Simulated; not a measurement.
**Quasiparticle gap of GeH (hydrogen-terminated (111) film, 2 layers)**

How far does one-shot GW move the PBEsol gap of GeH (hydrogen-terminated (111) film, 2 layers)?

Method: PBEsol, then G0W0 on it, plane waves, PAW.

## Step 1: The structure

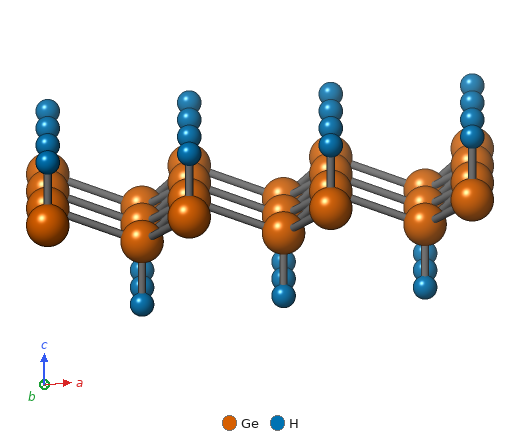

The cell as given, nearly edge on (germanium orange, hydrogen blue). 3×3×1 cells are drawn. Some periodic images of atoms are drawn too.

The cell holds 4 atoms: 2 Ge and 2 H. Its edges and angles: a = 4.001 Å, b = 4.001 Å, c = 35.000 Å, α = 90.0°, β = 90.0°, γ = 60.0°. It derives from Ge. Vacuum lies along c.

The start is a generated structure, not a measured one. The Coulomb interaction is cut off across the vacuum.

## Step 2: Relaxing the structure

A relaxation at this level of theory: leftover forces would pass straight into the levels.

This step: DFT, PBEsol, plane waves, PAW; PAW set soft_1.

File input.yaml:

```yaml
crystal:
  lattice:
    - [4.000810168, 0.0, 0.0]
    - [2.000405084, 3.4648032412, 0.0]
    - [0.0, 0.0, 35.0]
  atoms:
    - { symbol: Ge, position: [0.666666667, 0.666666667, 0.4883334009] }
    - { symbol: Ge, position: [0.0, 1.0, 0.5116665991] }
    - { symbol: H, position: [0.666666667, 0.666666667, 0.4440476866] }
    - { symbol: H, position: [0.0, 1.0, 0.5559523134] }
  periodic: [true, true, false]
kpoints:
  mp_grid: { grid: [6, 6, 1] }
hamiltonian:
  xc: pbesol
  pseudopotentials: { kind: paw, paw: { folder: soft_1 }, xc_functional: pbe }
scf:
  occupations: { method: fermi_dirac, width: 0.02 }
relax:
  f_tol: 0.02
  max_steps: 100
```

Launch:

```console
dft run input.yaml --threads 3 --pin off --max-ram 92160MiB --backend cuda --events-out ev --progress --plain --runs-dir out --devices 1 --max-vram 13GiB
```

Numbers of over 12 decimals in the logs are rounded to 6 here.

Log:

```text
GPUs: using 1 of 1 available (devices: 1).
Engine: dft, x86_64-unknown-linux-gnu
Pseudopotentials: kind: paw
Pseudopotential: Ge, paw, valence charge 14, recommended cutoff 420 eV (normal), soft_1/Ge.paw
Pseudopotential: H, paw, valence charge 1, recommended cutoff 420 eV (normal), soft_1/H.paw
Functional definition: PBEsol
  exchange = pbesol_x
  correlation = pbesol_c
device memory: the entry about to start is reckoned to put 3.0 GiB on a device that reports 33.0 GiB free (of which the cap on the GPU budget leaves the run 13.0 GiB)
GPU FFT provider: cuFFT
GPU libraries: cuBLAS 13.8.2, cuFFT 12.4.0, cuSOLVER 12.3.4
Crystal: 4 atoms, lattice volume = 485.171 Å³
Basis set: ecut = 420 eV, 9549 PW (Γ), exchange–correlation on 54×54×480 points (8 copies of the dense FFT grid, shifted against one another)
Bands: 19, of which v1, the nominal top of the filled ones, is band 15 counted from 1 (14 counted from 0)
Symmetry: 12 space group operations
Space group: P-3m1 (ITA 164), of the structure as read, at distance tolerance 7.9e-5 Å
k-points: 7 of 36
Non-local potential: Ge, projectors of the file, l = 0: 2, l = 1: 2, l = 2: 3, l = 3: 1
Non-local potential: H, projectors of the file, l = 0: 2, l = 1: 1
PAW form: soft (Blöchl's): semilocal exchange-correlation on the pseudo side does not see the compensation charge
PAW frozen core: Ge, regenerated for the run's functional, and the local potential with it (the file was generated under x = pbe(κ = 0.804, μ = 0.219515), c = pbe(β = 0.066725))
PAW one-centre angular grid: Ge, 590 points (default); XC on 64 Gauss nodes
PAW one-centre angular grid: H, 110 points (default); XC on 64 Gauss nodes
Initial density: superposition of atomic densities (neutral atoms: chi_scale 0, normalization atom)
Initial wavefunctions: pseudopotential atomic-orbital guess
GPU buffer pool allocated for 174960 grid points (all kernels)
GPU transforms: local potential and band sums: pruned to the plane-wave sphere, on 27×27×240
Functional: x = pbesol(κ = 0.804, μ = 0.123457), c = pbesol(β = 0.046)
SCF iter   1: F=—  HF=-8538.265643 eV  |F-HF|=—  |Δ(HF+E_count)|=         —  Δρ=1.97e-2  dr2=1.64e0  ethr=3.10e-3  ⟨swp⟩=9.6  Hψ=844  notcnv=0
preconditioner: auto → Resta (q_TF=auto, 1.716 Å⁻¹)  ε∞=1.3  [insulator: Δε(μ)=1.331 eV  Ē_g=9.534 eV  σ=0.020 eV  W_gap=1.00  n_scr=18 (ndim 8)  ℏωp=5.3 eV  f_vac=0.811  D(μ)=0.00/eV (n_scr^D=0)  ε∞_Penn≈1.3  vacuum switching on, ρ_ref=6.6e-3 e/Å³]
SCF iter   2: F=—  HF=-8537.844312 eV  |F-HF|=—  |Δ(HF+E_count)|=   4.21e-1  Δρ=8.35e-3  dr2=2.99e-1  ethr=3.10e-3  ⟨swp⟩=3.1  Hψ=259  notcnv=0
SCF iter   3: F=—  HF=-8537.765182 eV  |F-HF|=—  |Δ(HF+E_count)|=   7.91e-2  Δρ=8.99e-4  dr2=2.24e-3  ethr=9.97e-4  ⟨swp⟩=4.0  Hψ=263  notcnv=0
SCF iter   4: F=—  HF=-8537.764829 eV  |F-HF|=—  |Δ(HF+E_count)|=   3.52e-4  Δρ=2.64e-4  dr2=2.13e-4  ethr=7.46e-6  ⟨swp⟩=4.0  Hψ=335  notcnv=0
SCF iter   5: F=—  HF=-8537.764984 eV  |F-HF|=—  |Δ(HF+E_count)|=   1.54e-4  Δρ=4.53e-5  dr2=7.22e-6  ethr=7.09e-7  ⟨swp⟩=2.3  Hψ=180  notcnv=0
SCF iter   6: F=-8537.764995 eV  HF=-8537.764995 eV  |F-HF|=6.57e-8  |Δ(HF+E_count)|=   1.15e-5  Δρ=8.72e-6  dr2=3.15e-7  ethr=2.41e-8  ⟨swp⟩=5.9  Hψ=533  notcnv=0
SCF 1 converged in 6 iterations: F = -8537.764995 eV  dr2 = 3.15e-7
  greatest PAW one-centre occupation: 0.998 electrons in one spin orbital (limit 2), on the Ge atom at site 1 (counted from 0), in its partial waves of l = 2
relax step   1: F+E_penalty+E_count = -8537.76499534 eV  Δ(F+E_penalty+E_count) = +0.000e0 eV  max|allowed force component| = 4.668e-1 eV/Å  Δτ_max = 0.0000 Å  (6 SCF iters, dr2 threshold 1.00e-5 eV, accepted)
[...]
relax step   2: F+E_penalty+E_count = -8537.77938256 eV  Δ(F+E_penalty+E_count) = -1.439e-2 eV  max|allowed force component| = 2.858e-1 eV/Å  Δτ_max = 0.0673 Å  (4 SCF iters, dr2 threshold 1.36e-5 eV, accepted)
[...]
relax step   3: F+E_penalty+E_count = -8537.78716735 eV  Δ(F+E_penalty+E_count) = -7.785e-3 eV  max|allowed force component| = 1.556e-2 eV/Å  Δτ_max = 0.0242 Å  (4 SCF iters, dr2 threshold 5.11e-6 eV, accepted)
[...]
relax step   4: F+E_penalty+E_count = -8537.78716819 eV  Δ(F+E_penalty+E_count) = -8.399e-7 eV  max|allowed force component| = 1.539e-2 eV/Å  Δτ_max = 0.0000 Å  (3 SCF iters, accepted)
SCF converged after 3 iterations
Free energy (F): -8537.787168 eV
Harris-Foulkes:  -8537.787168 eV  (|F-HF|=5.03e-8)
Internal energy: -8537.787168 eV  (E = F + TS)
E sigma→0 (E₀):  -8537.787168 eV
Fermi energy:    -4.224263 eV
--- Per-component energies (eV) ---
  E_band       = -672.780669
  E_kinetic    = 211.133245
  E_local      = -50930.435333  (includes V_loc(G=0)·N_el)
  E_nonlocal   = 442.089617
  E_hartree    = 25172.385016
  E_xc         = -158.337341
  E_vxc        = -151.334991  (∫ρ·V_xc dr)
  E_paw        = -3948.243452  (= ΣΔE_a)
  E_vpaw       = -588.987649  (= ΣTr[D̂ρ^β])
  E_aug_tail   = -0.001782  (compensation charges beyond the density's cutoff)
  E_ewald      = 20671.786986
  E_core_change = 1.835876  (= ΣΔE_core)
  E_smearing   = -0.000000  (= −TS)
  E_closure    = -0.000000  (closes the sum)
  Σ components = -8537.787168   (vs F -8537.787168, Δ=0.00e0)
--- Forces (eV/Å), atoms counted from 1 ---
  atom   1  Ge     0.00000000     0.00000000    -0.01539074
  atom   2  Ge     0.00000000    -0.00000000     0.01539074
  atom   3  H      0.00000000    -0.00000000     0.00606302
  atom   4  H     -0.00000000     0.00000000    -0.00606302
  max |Σ_I F_I| component: 2.02e-18 eV/Å
--- Relaxed structure (4 steps of the walk, 4 accepted, 0 SCFs on fresh bases) ---
  F+E_penalty+E_count = -8537.78716819 eV   max|allowed force component| = 1.539e-2 eV/Å
  cell:  # Å, volume = 485.1707 Å³
    - [4.000810, 0.0, 0.0]
    - [2.000405, 3.464803, 0.0]
    - [0.0, 0.0, 35.0]
  atoms:
    - { symbol: Ge, position: [0.666667, 0.666667, 0.489465] }
    - { symbol: Ge, position: [0.0, 1.0, 0.510535] }
    - { symbol: H, position: [0.666667, 0.666667, 0.445279] }
    - { symbol: H, position: [0.0, 1.0, 0.554721] }
```

Wall time 13 s (1 × NVIDIA H100 80GB HBM3 (shared by 6 runs) with 3 threads of AMD EPYC 7R13 (Zen 3), shared host); peak memory 0.98 GiB.

Step by step:

| step | energy less that of the first step (eV) | largest force component (eV/Å) |
| --- | --- | --- |
| 1 | 0.0000 | 0.4668 |
| 2 | -0.0144 | 0.2858 |
| 3 | -0.0222 | 0.0156 |
| 4 | -0.0222 | 0.0154 |

Forces are held to the 12 operations that the run works with; a distortion that breaks them can't arise in this run.

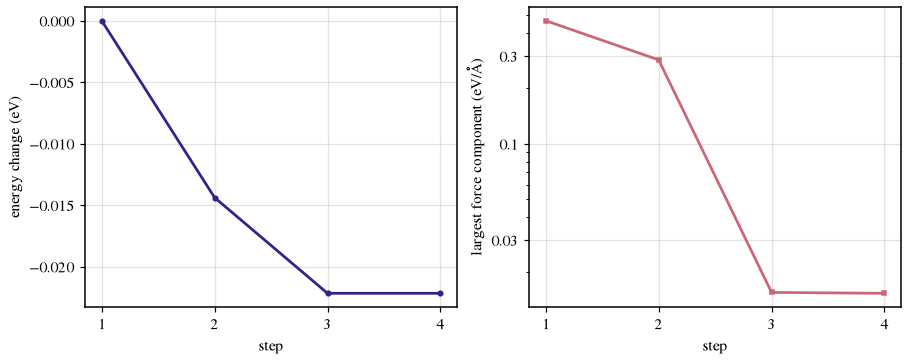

Energy and largest force along the relaxation.

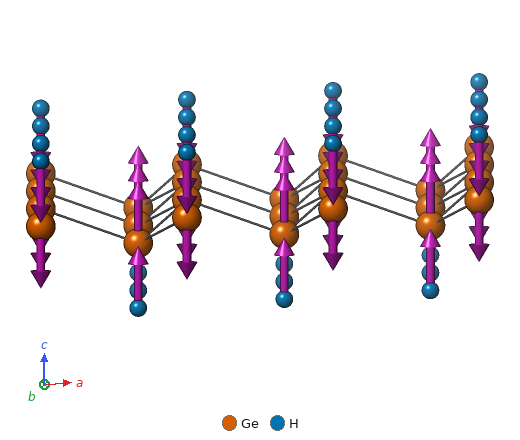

Displacements in the relaxation, exaggerated; the longest in the cell stands for 0.04 Å. 3×3×1 cells are drawn. Some periodic images of atoms are drawn too.

The atoms that moved most (Å):

| atom | dx | dy | dz | length |
| --- | --- | --- | --- | --- |
| H3 | 0.000 | 0.000 | 0.043 | 0.043 |
| H4 | 0.000 | 0.000 | -0.043 | 0.043 |
| Ge1 | 0.000 | 0.000 | 0.040 | 0.040 |
| Ge2 | 0.000 | 0.000 | -0.040 | 0.040 |

The relaxed structure:

```xyz
4
Lattice="4.0008 0.0000 0.0000 2.0004 3.4648 0.0000 0.0000 0.0000 35.0000" Properties=species:S:1:pos:R:3
Ge    4.0008    2.3099   17.1313
Ge    2.0004    3.4648   17.8687
H     4.0008    2.3099   15.5848
H     2.0004    3.4648   19.4152
```

## Step 3: The PBEsol band structure

The cheap functional maps the bands first; the places of the edges decide which points the dearer methods must see.

The cell differs from the one that the last finished run ended in (c 35.000 → 30.900 Å).

File input.yaml:

```yaml
crystal:
  lattice:
    - [4.000810168, 0.0, 0.0]
    - [2.000405084, 3.4648032412, 0.0]
    - [0.0, 0.0, 30.9]
  atoms:
    - { symbol: Ge, position: [0.6666666667, 0.6666666667, 0.4880669943] }
    - { symbol: Ge, position: [0.0, 1.0, 0.5119330057] }
    - { symbol: H, position: [0.6666666667, 0.6666666667, 0.4380182977] }
    - { symbol: H, position: [0.0, 1.0, 0.5619817023] }
  periodic: [true, true, false]
kpoints:
  mp_grid: { grid: [6, 6, 1] }
  band_path:
    path:
      - [0, 0, 0]
      - [0.5, 0, 0]
      - [0.6666666666667, 0.3333333333333, 0]
      - [0, 0, 0]
    npoints: 10
hamiltonian:
  xc: pbesol
  pseudopotentials: { kind: paw, paw: { folder: soft_1 }, xc_functional: pbe }
scf:
  occupations: { method: fermi_dirac, width: 0.02 }
  n_extra_bands: 5
output:
  eigenvalues: true
  forces: true
  stress: true
  write_density: true
  write_potential: true
  elf: true
  volumetric_format: npy
```

Log:

```text
[...]
GPUs: using 1 of 1 available (devices: 1).
[...]
GPU FFT provider: cuFFT
GPU libraries: cuBLAS 13.8.2, cuFFT 12.4.0, cuSOLVER 12.3.4
Crystal: 4 atoms, lattice volume = 428.336 Å³
Basis set: ecut = 420 eV, 8419 PW (Γ), exchange–correlation on 54×54×432 points (8 copies of the dense FFT grid, shifted against one another)
Bands: 20, of which v1, the nominal top of the filled ones, is band 15 counted from 1 (14 counted from 0)
Symmetry: 12 space group operations
[...]
k-points: 7 of 36
[...]
GPU buffer pool allocated for 157464 grid points (all kernels)
[...]
SCF iter   1: F=—  HF=-8538.304956 eV  |F-HF|=—  |Δ(HF+E_count)|=         —  Δρ=2.13e-2  dr2=1.69e0  ethr=3.10e-3  ⟨swp⟩=10.4  Hψ=939  notcnv=0
[...]
SCF iter   8: F=-8537.787190 eV  HF=-8537.787190 eV  |F-HF|=8.40e-10  |Δ(HF+E_count)|=   2.04e-8  Δρ=1.13e-6  dr2=5.44e-9  ethr=3.33e-10  ⟨swp⟩=22.6  Hψ=1356  notcnv=0
SCF 1 converged in 8 iterations: F = -8537.787190 eV  dr2 = 5.44e-9
[...]
NSCF: frozen V_eff on 31 k-points, pencils in batches of 32, up to order 88
WARN: The output density's exchange-correlation potential varies sharply where the density is thin. Do not read a vacuum level from v_tot or v_xc, or from such a field of the output density. On a cell that repeats whose density bears no net charge and no dipole along the vacuum's axis use v_es (v_loc + v_h of the components); under efield.dipole_correction with no amplitude use v_es + v_field, which holds any externa [...]
SCF converged after 8 iterations
Free energy (F): -8537.787190 eV
[...]
Internal energy: -8537.787190 eV  (E = F + TS)
E sigma→0 (E₀):  -8537.787190 eV
Fermi energy:    -4.223704 eV
[...]
--- Forces (eV/Å), atoms counted from 1 ---
  atom   1  Ge    -0.00000000     0.00000000    -0.01540503
  atom   2  Ge    -0.00000000    -0.00000000     0.01540503
  atom   3  H      0.00000000    -0.00000000     0.00607236
  atom   4  H     -0.00000000     0.00000000    -0.00607236
  max |Σ_I F_I| component: 9.04e-18 eV/Å
--- 2D stress c σ (N/m, compression-positive) ---
        0.160854       0.000000       0.000000
       -0.000000       0.160854       0.000000
        0.000000       0.000000       0.000000
  P = ½ c Tr σ = 0.1609 N/m
--- Band table (eV; the first three rows and the last of 7) ---
  k-point 0: bands = [... 11 lower, -11.1229, -7.3154, -4.8437, -4.8437, -3.6175, -1.0620 (-1.0620°), -0.6768, -0.6768, ... 1 higher]
  k-point 1: bands = [... 11 lower, -11.1517, -7.3462, -6.9017, -5.3885, -2.3453, -0.8017 (-0.8017°), -0.6460 (-0.6460°), 0.1668, ... 1 higher]
  k-point 2: bands = [... 11 lower, -11.7164, -8.3877, -7.4687, -6.1363, -2.7713, -0.6517, -0.2290 (-0.2290°), 0.8173, ... 1 higher]
  k-point 6: bands = [... 11 lower, -13.3432, -8.2613, -7.9295, -7.9295, -0.6259, -0.2737, -0.2737, 2.1413, ... 1 higher]
  ° read free of the cell's end (the report's vacuum.weakly_bound_levels)
```

Run time: 12 s. Hardware: 1 × NVIDIA H100 80GB HBM3 (shared by 6 runs) with 3 threads; peak memory 1 GiB.

This step gave:

- filled bands: 15
- gap: 1.226 eV
- valence top at: Γ
- conduction bottom at: Γ
- least direct gap: 1.226 eV
- cell height: 30.9 Å
- thickness between outer atoms: 3.830 Å
- ionisation potential (top face): 4.844 eV
- electron affinity (top face): 3.617 eV

The gap is direct, at Γ.

Electronic bands along the path, in eV, zero at the top of the highest nominally filled band:

| point | band 12 | band 13 | band 14 | band 15 | band 16 | band 17 | band 18 | band 19 |
| --- | --- | --- | --- | --- | --- | --- | --- | --- |
| Γ | -6.28 | -2.47 | 0.00 | 0.00 | 1.23 | 3.78 | 4.17 | 4.17 |
| M | -7.77 | -3.71 | -2.81 | -1.58 | 1.95 | 3.71 | 4.69 | 6.65 |
| K | -8.50 | -3.42 | -3.09 | -3.09 | 4.22 | 4.57 | 4.57 | 6.99 |
| Γ | -6.28 | -2.47 | 0.00 | 0.00 | 1.23 | 3.78 | 4.17 | 4.17 |

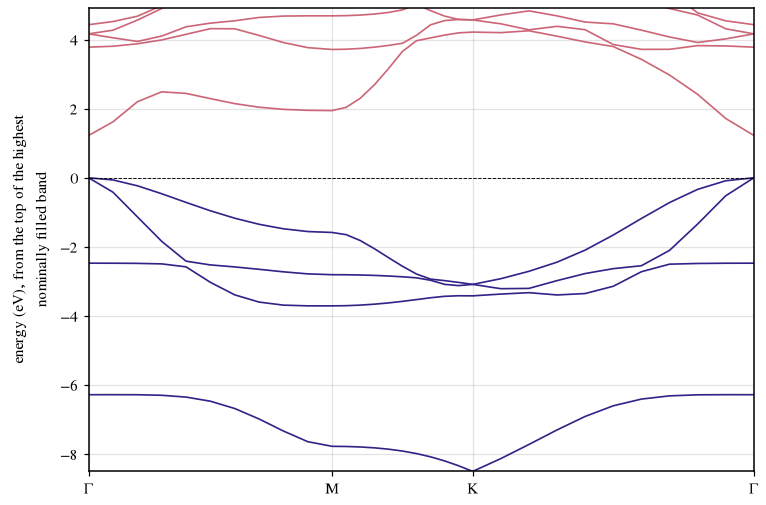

Electronic bands along the path; lines of filled and empty bands in two colours.

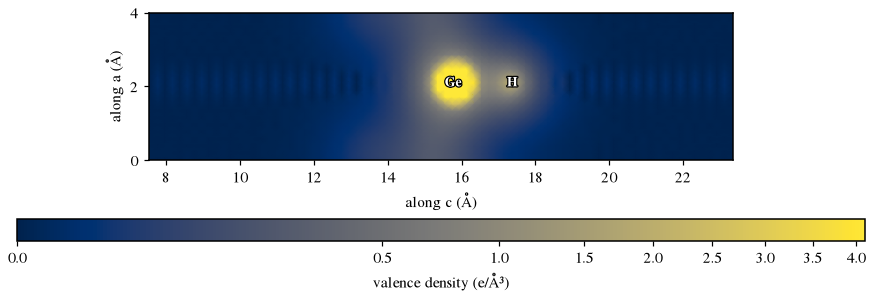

Valence density in the ca plane at fractional y = 0.000, with atoms of Ge and H within 0.2 Å of it. It is the smooth field of the valence electrons, not physical close to the nuclei. The map starts off the cell's origin, so that atoms lie inside it. The colour scale is stretched toward low values. The far vacuum is left out of the map.

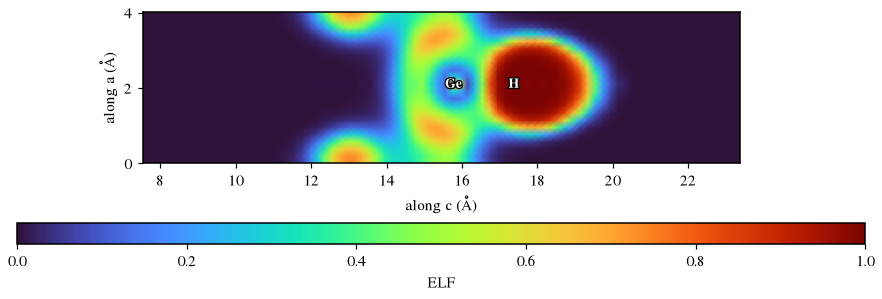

ELF in the ca plane at fractional y = 0.000, with atoms of Ge and H within 0.2 Å of it. It is the smooth field of the valence electrons, not physical close to the nuclei. The map starts off the cell's origin, so that atoms lie inside it. The far vacuum is left out of the map.

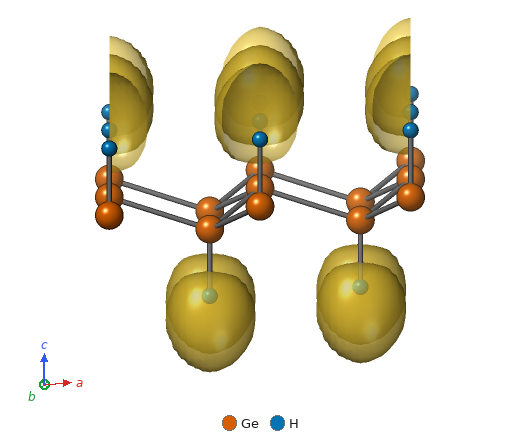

Surface of ELF = 0.85. 2×2×1 cells are drawn.

[end of part 1 of 2]

[Paths, hosts, dates, memory and timing lines, banners, echoed tables and standing remarks are left out of the program output.]

[Logs are printed without paths, hosts, clocks, repeated set-up lines and the standing remarks that a program may print on its own settings, such as how far it seeks lower states.]

[Runs of the session that timed out or met a known fault of the program may be left out.]

[Cells called generated may have been cut or substituted from an entry of the Crystallography Open Database or the Materials Project.]

[Hosts, paths, dates, database ids (printed as entryN), source tags and the programs' standing remarks are cut or masked in the printed files.]
